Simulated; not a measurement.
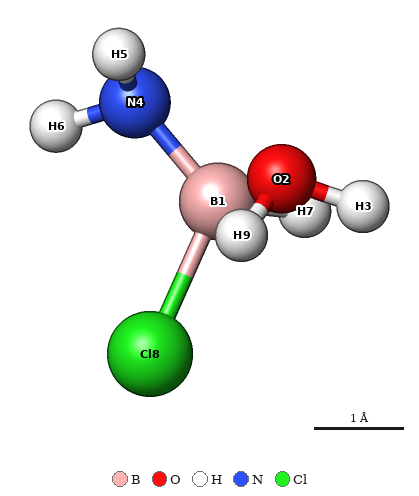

Figure 1. The input geometry (ball-and-stick view, seen at a tilt; atoms are numbered from 1 in the order of the input).

## Run report: BNH5ClO, molecular dynamics (part 1 of 3)

System: BNH5ClO.
Method: RKS PBE0/6-31G*.

It belongs to a series of runs on one base structure; here: dynamics from the highest image of the converged band. Figures and captions count atoms from 1; the log counts them from 0 in places.

The input:
```yaml
crystal:
  periodic: [false, false, false]
  atoms:
    - { symbol: B, position_ang: [0.030075, 0.517186, -0.09742] }
    - { symbol: O, position_ang: [-0.048731, -0.229771, 1.435081] }
    - { symbol: H, position_ang: [-0.993719, -0.287916, 1.654337] }
    - { symbol: "N", position_ang: [1.175383, -0.108639, -0.756794] }
    - { symbol: H, position_ang: [1.775484, -0.660834, -0.156864] }
    - { symbol: H, position_ang: [1.751978, 0.540107, -1.278461] }
    - { symbol: H, position_ang: [-1.096823, 0.348577, -0.492904] }
    - { symbol: Cl, position_ang: [0.231922, 2.33213, 0.414882] }
    - { symbol: H, position_ang: [0.329034, 0.43386, 2.042643] }
basis:
  gaussian: { orbitals: "6-31G*" }
hamiltonian:
  xc: pbe0
md:
  timestep: 0.5
  n_steps: 200
  ensemble: nve
  temperature: 300.0
  initial_velocities: maxwell_boltzmann
  seed: 7546
```

Machine: 1 thread of Arm Neoverse V2, 24 GiB of memory available, shared host.

Launched with:
```bash
dft run input.yaml --threads 1 --pin off --max-ram 2048MiB --backend cpu --events-out ev --progress --plain --runs-dir out
```

Log:
```
Engine: dft, aarch64-unknown-linux-gnu
Functional definition: PBE0
  parameter a = 0.25
  parameter kappa = 0.804
  parameter beta = 0.06672455060314922
  exchange = (1 - a)*pbe_x(kappa = kappa, mu = beta*pi^2/3) + a*exact_x
  correlation = pbe_c(beta = beta)
826 factors; integrals over basis functions are off by at most 3.3e-4 eV
mean field evaluation 1: about -16803.4054 eV, gradient 5.6e1 eV
mean field evaluation 2: about -16799.3164 eV, gradient 7.0e1 eV
mean field evaluation 4: about -16809.2571 eV, gradient 1.7e0 eV
mean field evaluation 8: about -16809.2786 eV, gradient 7.2e-2 eV
mean field evaluation 16: about -16809.2786 eV, gradient 1.0e-5 eV
mean field -16809.27863760 eV, -617.7295961934 hartree, gradient 1.0e-5 eV, S^2 0.000000; 0 other end points of the search recorded, 0 dependent functions left out
the calculation of the forces begins
reference -16809.27865667 eV, -617.7295968942 hartree; 21, 21 occupied and 53, 53 virtual orbitals, 826 factors
md step     0: t =     0.00 fs  T =   300.0 K  F+E_penalty+E_count = -16809.27863760 eV  E_kin = 0.271446 eV  conserved = -16809.00719160 eV  (26 SCF iters)
these checks for a lower state are left out or cut short: starts, cluster_reference, orbital_swaps, neighbouring_geometries, increment
826 factors; integrals over basis functions are off by at most 3.3e-4 eV
mean field -16809.26743759 eV, -617.7291846009 hartree, gradient 6.7e-6 eV, S^2 0.000000; 0 other end points of the search recorded, 0 dependent functions left out
the calculation of the forces begins
reference -16809.26745663 eV, -617.7291853004 hartree; 21, 21 occupied and 53, 53 virtual orbitals, 826 factors
md step     1: t =     0.50 fs  T =   288.0 K  F+E_penalty+E_count = -16809.26743759 eV  E_kin = 0.260564 eV  conserved = -16809.00687409 eV  (28 SCF iters)
[... from here on the SCF iterations and repeated set-up lines of each step are left out, up to the last step ...]
md step     2: t =     1.00 fs  T =   256.8 K  F+E_penalty+E_count = -16809.23846081 eV  E_kin = 0.232347 eV  conserved = -16809.00611410 eV  (28 SCF iters)
md step     3: t =     1.50 fs  T =   219.0 K  F+E_penalty+E_count = -16809.20344200 eV  E_kin = 0.198189 eV  conserved = -16809.00525340 eV  (29 SCF iters)
md step     4: t =     2.00 fs  T =   189.0 K  F+E_penalty+E_count = -16809.17568077 eV  E_kin = 0.170988 eV  conserved = -16809.00469266 eV  (29 SCF iters)
md step     5: t =     2.50 fs  T =   175.9 K  F+E_penalty+E_count = -16809.16386752 eV  E_kin = 0.159186 eV  conserved = -16809.00468155 eV  (23 SCF iters)
md step     6: t =     3.00 fs  T =   180.2 K  F+E_penalty+E_count = -16809.16825582 eV  E_kin = 0.163082 eV  conserved = -16809.00517363 eV  (29 SCF iters)
md step     7: t =     3.50 fs  T =   193.9 K  F+E_penalty+E_count = -16809.18130804 eV  E_kin = 0.175427 eV  conserved = -16809.00588094 eV  (28 SCF iters)
md step     8: t =     4.00 fs  T =   205.1 K  F+E_penalty+E_count = -16809.19204941 eV  E_kin = 0.185582 eV  conserved = -16809.00646751 eV  (28 SCF iters)
md step     9: t =     4.50 fs  T =   204.0 K  F+E_penalty+E_count = -16809.19130247 eV  E_kin = 0.184599 eV  conserved = -16809.00670391 eV  (28 SCF iters)
md step    10: t =     5.00 fs  T =   186.7 K  F+E_penalty+E_count = -16809.17540983 eV  E_kin = 0.168906 eV  conserved = -16809.00650396 eV  (28 SCF iters)
md step    11: t =     5.50 fs  T =   156.7 K  F+E_penalty+E_count = -16809.14766888 eV  E_kin = 0.141750 eV  conserved = -16809.00591862 eV  (28 SCF iters)
md step    12: t =     6.00 fs  T =   124.1 K  F+E_penalty+E_count = -16809.11743451 eV  E_kin = 0.112280 eV  conserved = -16809.00515498 eV  (29 SCF iters)
md step    13: t =     6.50 fs  T =   101.8 K  F+E_penalty+E_count = -16809.09669601 eV  E_kin = 0.092130 eV  conserved = -16809.00456595 eV  (23 SCF iters)
md step    14: t =     7.00 fs  T =    99.5 K  F+E_penalty+E_count = -16809.09454894 eV  E_kin = 0.090052 eV  conserved = -16809.00449679 eV  (23 SCF iters)
md step    15: t =     7.50 fs  T =   118.2 K  F+E_penalty+E_count = -16809.11199489 eV  E_kin = 0.106957 eV  conserved = -16809.00503833 eV  (24 SCF iters)
md step    16: t =     8.00 fs  T =   148.9 K  F+E_penalty+E_count = -16809.14065339 eV  E_kin = 0.134728 eV  conserved = -16809.00592557 eV  (28 SCF iters)
md step    17: t =     8.50 fs  T =   176.9 K  F+E_penalty+E_count = -16809.16679480 eV  E_kin = 0.160087 eV  conserved = -16809.00670739 eV  (28 SCF iters)
md step    18: t =     9.00 fs  T =   189.2 K  F+E_penalty+E_count = -16809.17823563 eV  E_kin = 0.171219 eV  conserved = -16809.00701626 eV  (28 SCF iters)
md step    19: t =     9.50 fs  T =   180.5 K  F+E_penalty+E_count = -16809.17007633 eV  E_kin = 0.163348 eV  conserved = -16809.00672803 eV  (27 SCF iters)
md step    20: t =    10.00 fs  T =   155.5 K  F+E_penalty+E_count = -16809.14670380 eV  E_kin = 0.140716 eV  conserved = -16809.00598751 eV  (28 SCF iters)
md step    21: t =    10.50 fs  T =   126.4 K  F+E_penalty+E_count = -16809.11953406 eV  E_kin = 0.114384 eV  conserved = -16809.00515017 eV  (28 SCF iters)
md step    22: t =    11.00 fs  T =   107.0 K  F+E_penalty+E_count = -16809.10147235 eV  E_kin = 0.096843 eV  conserved = -16809.00462936 eV  (29 SCF iters)
md step    23: t =    11.50 fs  T =   106.0 K  F+E_penalty+E_count = -16809.10055537 eV  E_kin = 0.095884 eV  conserved = -16809.00467150 eV  (23 SCF iters)
md step    24: t =    12.00 fs  T =   122.6 K  F+E_penalty+E_count = -16809.11617397 eV  E_kin = 0.110963 eV  conserved = -16809.00521114 eV  (30 SCF iters)
md step    25: t =    12.50 fs  T =   148.2 K  F+E_penalty+E_count = -16809.13999984 eV  E_kin = 0.134058 eV  conserved = -16809.00594216 eV  (30 SCF iters)
md step    26: t =    13.00 fs  T =   170.3 K  F+E_penalty+E_count = -16809.16061095 eV  E_kin = 0.154084 eV  conserved = -16809.00652730 eV  (28 SCF iters)
md step    27: t =    13.50 fs  T =   179.0 K  F+E_penalty+E_count = -16809.16875608 eV  E_kin = 0.162004 eV  conserved = -16809.00675179 eV  (28 SCF iters)
md step    28: t =    14.00 fs  T =   170.6 K  F+E_penalty+E_count = -16809.16086643 eV  E_kin = 0.154318 eV  conserved = -16809.00654808 eV  (28 SCF iters)
md step    29: t =    14.50 fs  T =   148.4 K  F+E_penalty+E_count = -16809.14021902 eV  E_kin = 0.134243 eV  conserved = -16809.00597555 eV  (28 SCF iters)
md step    30: t =    15.00 fs  T =   122.3 K  F+E_penalty+E_count = -16809.11592144 eV  E_kin = 0.110690 eV  conserved = -16809.00523163 eV  (29 SCF iters)
md step    31: t =    15.50 fs  T =   105.0 K  F+E_penalty+E_count = -16809.09964345 eV  E_kin = 0.094998 eV  conserved = -16809.00464580 eV  (24 SCF iters)
md step    32: t =    16.00 fs  T =   106.0 K  F+E_penalty+E_count = -16809.10043304 eV  E_kin = 0.095886 eV  conserved = -16809.00454742 eV  (24 SCF iters)
md step    33: t =    16.50 fs  T =   126.8 K  F+E_penalty+E_count = -16809.11974297 eV  E_kin = 0.114706 eV  conserved = -16809.00503731 eV  (24 SCF iters)
md step    34: t =    17.00 fs  T =   159.3 K  F+E_penalty+E_count = -16809.14998947 eV  E_kin = 0.144109 eV  conserved = -16809.00588024 eV  (29 SCF iters)
md step    35: t =    17.50 fs  T =   189.5 K  F+E_penalty+E_count = -16809.17814358 eV  E_kin = 0.171494 eV  conserved = -16809.00664929 eV  (28 SCF iters)
md step    36: t =    18.00 fs  T =   204.8 K  F+E_penalty+E_count = -16809.19224764 eV  E_kin = 0.185265 eV  conserved = -16809.00698253 eV  (28 SCF iters)
md step    37: t =    18.50 fs  T =   199.3 K  F+E_penalty+E_count = -16809.18704594 eV  E_kin = 0.180299 eV  conserved = -16809.00674725 eV  (28 SCF iters)
md step    38: t =    19.00 fs  T =   176.9 K  F+E_penalty+E_count = -16809.16611063 eV  E_kin = 0.160038 eV  conserved = -16809.00607249 eV  (28 SCF iters)
md step    39: t =    19.50 fs  T =   148.7 K  F+E_penalty+E_count = -16809.13984259 eV  E_kin = 0.134551 eV  conserved = -16809.00529207 eV  (26 SCF iters)
md step    40: t =    20.00 fs  T =   127.6 K  F+E_penalty+E_count = -16809.12028240 eV  E_kin = 0.115487 eV  conserved = -16809.00479569 eV  (29 SCF iters)
md step    41: t =    20.50 fs  T =   121.9 K  F+E_penalty+E_count = -16809.11512085 eV  E_kin = 0.110306 eV  conserved = -16809.00481468 eV  (29 SCF iters)
md step    42: t =    21.00 fs  T =   131.4 K  F+E_penalty+E_count = -16809.12414881 eV  E_kin = 0.118863 eV  conserved = -16809.00528599 eV  (29 SCF iters)
md step    43: t =    21.50 fs  T =   148.3 K  F+E_penalty+E_count = -16809.14013435 eV  E_kin = 0.134211 eV  conserved = -16809.00592347 eV  (29 SCF iters)
md step    44: t =    22.00 fs  T =   162.1 K  F+E_penalty+E_count = -16809.15312252 eV  E_kin = 0.146702 eV  conserved = -16809.00642017 eV  (28 SCF iters)
md step    45: t =    22.50 fs  T =   164.3 K  F+E_penalty+E_count = -16809.15521605 eV  E_kin = 0.148624 eV  conserved = -16809.00659186 eV  (28 SCF iters)
md step    46: t =    23.00 fs  T =   151.6 K  F+E_penalty+E_count = -16809.14360283 eV  E_kin = 0.137210 eV  conserved = -16809.00639283 eV  (28 SCF iters)
md step    47: t =    23.50 fs  T =   127.7 K  F+E_penalty+E_count = -16809.12140409 eV  E_kin = 0.115524 eV  conserved = -16809.00587994 eV  (28 SCF iters)
md step    48: t =    24.00 fs  T =   101.2 K  F+E_penalty+E_count = -16809.09673973 eV  E_kin = 0.091528 eV  conserved = -16809.00521170 eV  (29 SCF iters)
md step    49: t =    24.50 fs  T =    83.4 K  F+E_penalty+E_count = -16809.08008961 eV  E_kin = 0.075435 eV  conserved = -16809.00465480 eV  (29 SCF iters)
md step    50: t =    25.00 fs  T =    83.5 K  F+E_penalty+E_count = -16809.08005714 eV  E_kin = 0.075556 eV  conserved = -16809.00450086 eV  (23 SCF iters)
md step    51: t =    25.50 fs  T =   104.0 K  F+E_penalty+E_count = -16809.09893979 eV  E_kin = 0.094058 eV  conserved = -16809.00488134 eV  (24 SCF iters)
md step    52: t =    26.00 fs  T =   138.4 K  F+E_penalty+E_count = -16809.13082947 eV  E_kin = 0.125190 eV  conserved = -16809.00563925 eV  (29 SCF iters)
md step    53: t =    26.50 fs  T =   174.2 K  F+E_penalty+E_count = -16809.16403878 eV  E_kin = 0.157631 eV  conserved = -16809.00640825 eV  (28 SCF iters)
md step    54: t =    27.00 fs  T =   198.8 K  F+E_penalty+E_count = -16809.18668344 eV  E_kin = 0.179853 eV  conserved = -16809.00683071 eV  (28 SCF iters)
md step    55: t =    27.50 fs  T =   205.0 K  F+E_penalty+E_count = -16809.19220185 eV  E_kin = 0.185469 eV  conserved = -16809.00673249 eV  (28 SCF iters)
md step    56: t =    28.00 fs  T =   194.4 K  F+E_penalty+E_count = -16809.18209621 eV  E_kin = 0.175916 eV  conserved = -16809.00617988 eV  (28 SCF iters)
md step    57: t =    28.50 fs  T =   176.2 K  F+E_penalty+E_count = -16809.16490988 eV  E_kin = 0.159464 eV  conserved = -16809.00544591 eV  (28 SCF iters)
md step    58: t =    29.00 fs  T =   162.6 K  F+E_penalty+E_count = -16809.15197373 eV  E_kin = 0.147078 eV  conserved = -16809.00489523 eV  (26 SCF iters)
md step    59: t =    29.50 fs  T =   162.5 K  F+E_penalty+E_count = -16809.15179236 eV  E_kin = 0.146997 eV  conserved = -16809.00479494 eV  (29 SCF iters)
md step    60: t =    30.00 fs  T =   177.7 K  F+E_penalty+E_count = -16809.16596089 eV  E_kin = 0.160803 eV  conserved = -16809.00515756 eV  (29 SCF iters)
md step    61: t =    30.50 fs  T =   202.4 K  F+E_penalty+E_count = -16809.18892170 eV  E_kin = 0.183167 eV  conserved = -16809.00575472 eV  (29 SCF iters)
md step    62: t =    31.00 fs  T =   226.7 K  F+E_penalty+E_count = -16809.21136848 eV  E_kin = 0.205079 eV  conserved = -16809.00628956 eV  (28 SCF iters)
md step    63: t =    31.50 fs  T =   241.2 K  F+E_penalty+E_count = -16809.22480622 eV  E_kin = 0.218245 eV  conserved = -16809.00656105 eV  (28 SCF iters)
md step    64: t =    32.00 fs  T =   241.3 K  F+E_penalty+E_count = -16809.22479678 eV  E_kin = 0.218291 eV  conserved = -16809.00650589 eV  (28 SCF iters)
md step    65: t =    32.50 fs  T =   227.6 K  F+E_penalty+E_count = -16809.21210896 eV  E_kin = 0.205952 eV  conserved = -16809.00615700 eV  (28 SCF iters)
md step    66: t =    33.00 fs  T =   206.3 K  F+E_penalty+E_count = -16809.19224023 eV  E_kin = 0.186625 eV  conserved = -16809.00561518 eV  (28 SCF iters)
md step    67: t =    33.50 fs  T =   186.4 K  F+E_penalty+E_count = -16809.17373140 eV  E_kin = 0.168674 eV  conserved = -16809.00505765 eV  (28 SCF iters)
md step    68: t =    34.00 fs  T =   177.4 K  F+E_penalty+E_count = -16809.16527214 eV  E_kin = 0.160551 eV  conserved = -16809.00472095 eV  (29 SCF iters)
md step    69: t =    34.50 fs  T =   184.8 K  F+E_penalty+E_count = -16809.17201807 eV  E_kin = 0.167223 eV  conserved = -16809.00479523 eV  (29 SCF iters)
md step    70: t =    35.00 fs  T =   207.2 K  F+E_penalty+E_count = -16809.19276045 eV  E_kin = 0.187480 eV  conserved = -16809.00528057 eV  (29 SCF iters)
md step    71: t =    35.50 fs  T =   236.6 K  F+E_penalty+E_count = -16809.22000052 eV  E_kin = 0.214048 eV  conserved = -16809.00595212 eV  (28 SCF iters)
md step    72: t =    36.00 fs  T =   261.8 K  F+E_penalty+E_count = -16809.24338709 eV  E_kin = 0.236901 eV  conserved = -16809.00648598 eV  (28 SCF iters)
md step    73: t =    36.50 fs  T =   274.1 K  F+E_penalty+E_count = -16809.25466395 eV  E_kin = 0.248027 eV  conserved = -16809.00663740 eV  (28 SCF iters)
md step    74: t =    37.00 fs  T =   270.9 K  F+E_penalty+E_count = -16809.25145820 eV  E_kin = 0.245110 eV  conserved = -16809.00634786 eV  (28 SCF iters)
md step    75: t =    37.50 fs  T =   256.9 K  F+E_penalty+E_count = -16809.23820123 eV  E_kin = 0.232440 eV  conserved = -16809.00576161 eV  (28 SCF iters)
md step    76: t =    38.00 fs  T =   241.7 K  F+E_penalty+E_count = -16809.22388253 eV  E_kin = 0.218713 eV  conserved = -16809.00516989 eV  (28 SCF iters)
md step    77: t =    38.50 fs  T =   235.1 K  F+E_penalty+E_count = -16809.21755900 eV  E_kin = 0.212682 eV  conserved = -16809.00487698 eV  (26 SCF iters)
md step    78: t =    39.00 fs  T =   241.7 K  F+E_penalty+E_count = -16809.22373789 eV  E_kin = 0.218714 eV  conserved = -16809.00502369 eV  (28 SCF iters)
md step    79: t =    39.50 fs  T =   259.5 K  F+E_penalty+E_count = -16809.24025842 eV  E_kin = 0.234760 eV  conserved = -16809.00549825 eV  (28 SCF iters)
md step    80: t =    40.00 fs  T =   280.6 K  F+E_penalty+E_count = -16809.25992605 eV  E_kin = 0.253893 eV  conserved = -16809.00603273 eV  (28 SCF iters)
md step    81: t =    40.50 fs  T =   296.3 K  F+E_penalty+E_count = -16809.27452970 eV  E_kin = 0.268143 eV  conserved = -16809.00638717 eV  (28 SCF iters)
md step    82: t =    41.00 fs  T =   300.7 K  F+E_penalty+E_count = -16809.27855013 eV  E_kin = 0.272092 eV  conserved = -16809.00645838 eV  (28 SCF iters)
md step    83: t =    41.50 fs  T =   292.5 K  F+E_penalty+E_count = -16809.27089309 eV  E_kin = 0.264633 eV  conserved = -16809.00625992 eV  (28 SCF iters)
md step    84: t =    42.00 fs  T =   275.1 K  F+E_penalty+E_count = -16809.25479100 eV  E_kin = 0.248931 eV  conserved = -16809.00586011 eV  (28 SCF iters)
md step    85: t =    42.50 fs  T =   255.7 K  F+E_penalty+E_count = -16809.23671329 eV  E_kin = 0.231353 eV  conserved = -16809.00536063 eV  (28 SCF iters)
md step    86: t =    43.00 fs  T =   242.8 K  F+E_penalty+E_count = -16809.22463105 eV  E_kin = 0.219714 eV  conserved = -16809.00491704 eV  (28 SCF iters)
md step    87: t =    43.50 fs  T =   244.0 K  F+E_penalty+E_count = -16809.22547241 eV  E_kin = 0.220747 eV  conserved = -16809.00472527 eV  (28 SCF iters)
md step    88: t =    44.00 fs  T =   262.1 K  F+E_penalty+E_count = -16809.24210574 eV  E_kin = 0.237183 eV  conserved = -16809.00492267 eV  (28 SCF iters)
md step    89: t =    44.50 fs  T =   293.8 K  F+E_penalty+E_count = -16809.27134500 eV  E_kin = 0.265879 eV  conserved = -16809.00546637 eV  (28 SCF iters)
md step    90: t =    45.00 fs  T =   330.0 K  F+E_penalty+E_count = -16809.30469775 eV  E_kin = 0.298579 eV  conserved = -16809.00611917 eV  (27 SCF iters)
md step    91: t =    45.50 fs  T =   359.7 K  F+E_penalty+E_count = -16809.33200817 eV  E_kin = 0.325434 eV  conserved = -16809.00657452 eV  (28 SCF iters)
md step    92: t =    46.00 fs  T =   375.2 K  F+E_penalty+E_count = -16809.34614014 eV  E_kin = 0.339520 eV  conserved = -16809.00662052 eV  (27 SCF iters)
md step    93: t =    46.50 fs  T =   375.8 K  F+E_penalty+E_count = -16809.34624073 eV  E_kin = 0.340001 eV  conserved = -16809.00623952 eV  (28 SCF iters)
md step    94: t =    47.00 fs  T =   367.3 K  F+E_penalty+E_count = -16809.33800067 eV  E_kin = 0.332375 eV  conserved = -16809.00562584 eV  (28 SCF iters)
md step    95: t =    47.50 fs  T =   359.8 K  F+E_penalty+E_count = -16809.33066036 eV  E_kin = 0.325552 eV  conserved = -16809.00510848 eV  (28 SCF iters)
md step    96: t =    48.00 fs  T =   361.5 K  F+E_penalty+E_count = -16809.33203452 eV  E_kin = 0.327064 eV  conserved = -16809.00497041 eV  (27 SCF iters)
md step    97: t =    48.50 fs  T =   374.7 K  F+E_penalty+E_count = -16809.34429580 eV  E_kin = 0.339035 eV  conserved = -16809.00526107 eV  (28 SCF iters)
md step    98: t =    49.00 fs  T =   395.0 K  F+E_penalty+E_count = -16809.36321563 eV  E_kin = 0.357440 eV  conserved = -16809.00577599 eV  (28 SCF iters)
md step    99: t =    49.50 fs  T =   414.3 K  F+E_penalty+E_count = -16809.38113735 eV  E_kin = 0.374907 eV  conserved = -16809.00623034 eV  (28 SCF iters)
md step   100: t =    50.00 fs  T =   425.3 K  F+E_penalty+E_count = -16809.39122327 eV  E_kin = 0.384779 eV  conserved = -16809.00644416 eV  (28 SCF iters)
md step   101: t =    50.50 fs  T =   424.3 K  F+E_penalty+E_count = -16809.39027170 eV  E_kin = 0.383885 eV  conserved = -16809.00638659 eV  (28 SCF iters)
md step   102: t =    51.00 fs  T =   412.5 K  F+E_penalty+E_count = -16809.37933085 eV  E_kin = 0.373221 eV  conserved = -16809.00610959 eV  (28 SCF iters)
md step   103: t =    51.50 fs  T =   394.8 K  F+E_penalty+E_count = -16809.36294768 eV  E_kin = 0.357257 eV  conserved = -16809.00569033 eV  (28 SCF iters)
md step   104: t =    52.00 fs  T =   378.7 K  F+E_penalty+E_count = -16809.34787673 eV  E_kin = 0.342639 eV  conserved = -16809.00523736 eV  (28 SCF iters)
md step   105: t =    52.50 fs  T =   371.7 K  F+E_penalty+E_count = -16809.34123934 eV  E_kin = 0.336323 eV  conserved = -16809.00491637 eV  (28 SCF iters)
md step   106: t =    53.00 fs  T =   379.1 K  F+E_penalty+E_count = -16809.34790608 eV  E_kin = 0.343000 eV  conserved = -16809.00490638 eV  (28 SCF iters)
```

Timing: the PBE0/6-31G* dynamics run behind this (9 atoms in its input) needed 9 min on one thread of Arm Neoverse V2. The machine was shared with other jobs. The program was a development build.
